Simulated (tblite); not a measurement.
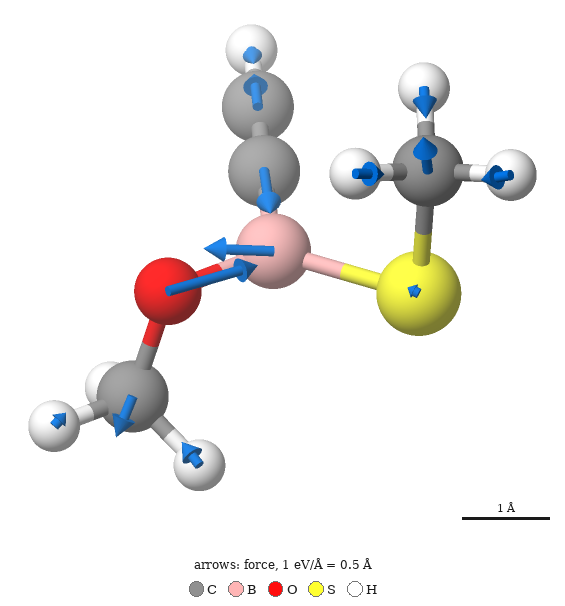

Starting geometry of C₄H₇BOS with the computed forces as blue arrows. A ball-and-stick model, seen from a free direction.

All numbers below come from GFN2-xTB geometry optimisation, gas phase in tblite 0.8.0. 

### What follows when this structure is relaxed?

It isn't relaxed: the largest force vector, on the O atom, is 2.51 eV/Å. The final displacements have little in common with the starting forces (cosine between the two patterns 0.24). After 86 geometry steps the energy has fallen by 1.362 eV. The largest move after the best rigid fit is that of the S atom, 1.37 Å. Largest moves by element: S 1.37 Å, O 1.34 Å, H 1.24 Å, C 0.80 Å, B 0.38 Å. Some distances before and after: B–O 1.468 → 1.334 Å, B–S 1.879 → 1.826 Å, C–H 1.120 → 1.086 Å, B–C 1.543 → 1.520 Å. Among the angles between lasting bonds that change: B–O–C 109.9° → 124.6°, B–S–C 93.9° → 104.6°, O–C–H 111.4° → 107.6°. Groups turn about C–O by about 110°, B–S by about 90°, B–O by about 90°.

Timing: the GFN2-xTB geometry optimisation behind this (14 atoms in its input) took 0.82 s of wall time on one thread of Arm Neoverse N1, with a peak memory of 0.18 GiB. The host was shared with other jobs, which can slow a run.
